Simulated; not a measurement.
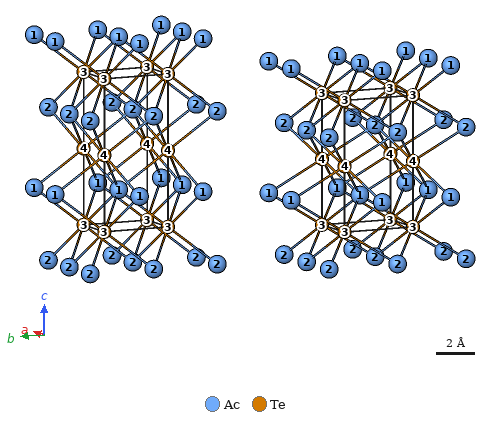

Two geometries of solid AcTe (built on the antiNiAs type) (coarse preliminary run), drawn at one scale. One is the start of a relaxation, the other its converged end. A ball-and-stick model of the cell of the calculation, seen from a free direction.

Level of theory: DFT LDA, scalar-relativistic, plane waves, PAW. Settings: plane-wave cutoff 600 eV; k-point mesh 4 × 4 × 4; occupations gaussian; smearing width 0.05 eV; no spin polarisation; cell relaxed at fixed volume; force threshold 0.04 eV/Å; at most 40 steps.

> Which geometry has the lower energy?

The left one is the relaxed one. No atom moves by more than 0.005 Å relative to the cell. The drawn cell changes at constant volume: a = b 5.111 → 4.742 Å (−7.2 %), c 7.124 → 8.276 Å (+16.2 %). Some distances before and after: Te3–Te4 3.562 → 4.138 Å, Ac1–Te3 3.447 → 3.432 Å. Among the angles between lasting bonds that change: Te3–Ac1–Te4 62.2° → 74.2°, Ac1–Te3–Ac1 95.7° → 87.4°, Ac1–Te3–Ac2 84.3° → 92.6°. The space group stays P6_3/mmc (No. 194). Over 4 accepted moves (5 points after the start) the energy falls by 0.772 eV per cell of the calculation. All forces vanish by symmetry, so only the cell relaxes. Pressure: −4.93 GPa at the start and −5.64 GPa at the end. The SCF was repeated once at an unchanged geometry on a basis and grid sized afresh for the cell, which shifted the energy by 0.7 meV per cell of the calculation at most.

Run time: the LDA fixed-volume relaxation behind this (4 atoms in its input) took 31 s of wall time on 4 threads (processor not recorded). The program was a development build.
